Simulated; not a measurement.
# BAs: zone-centre modes as displacements

BAs, hexagonal, space group P6₃/mmc (No. 194). Drawn are two of the zone-centre modes. The arrows give direction and relative size of each atom's displacement. Modes computed with PBE by linear response (a plane-wave cutoff of 420 eV and 12 × 12 × 4 k-points), at the computed lattice constants.

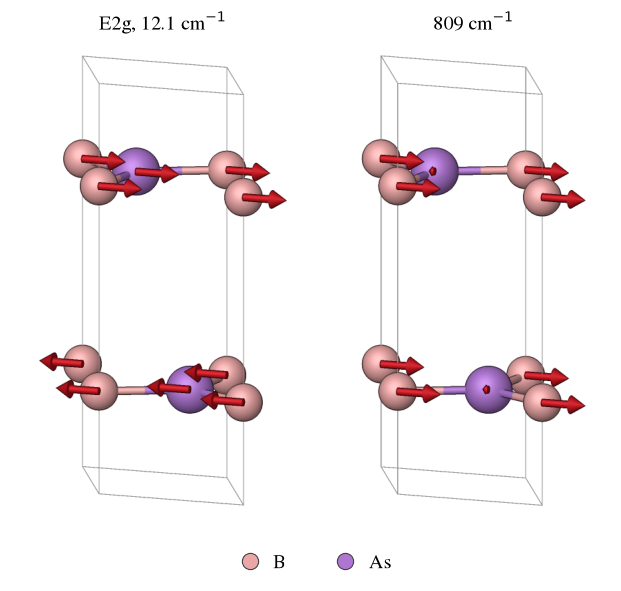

The E2g mode at 12.1 cm⁻¹ is twofold, so the motion can also point elsewhere; in it As has 87 % of the kinetic energy. The mode at 809 cm⁻¹ is twofold, so the motion can also point elsewhere; in it B has 87 % of the kinetic energy.

The structure was drawn up for calculations; no measured crystal of this kind stands behind it.

Run time: 15 min on 4 threads of Arm Neoverse V1, shared host (DFPT phonons and Raman tensors, PBE, BAs, 4 atoms, k-mesh 12×12×4, cutoff 420 eV).
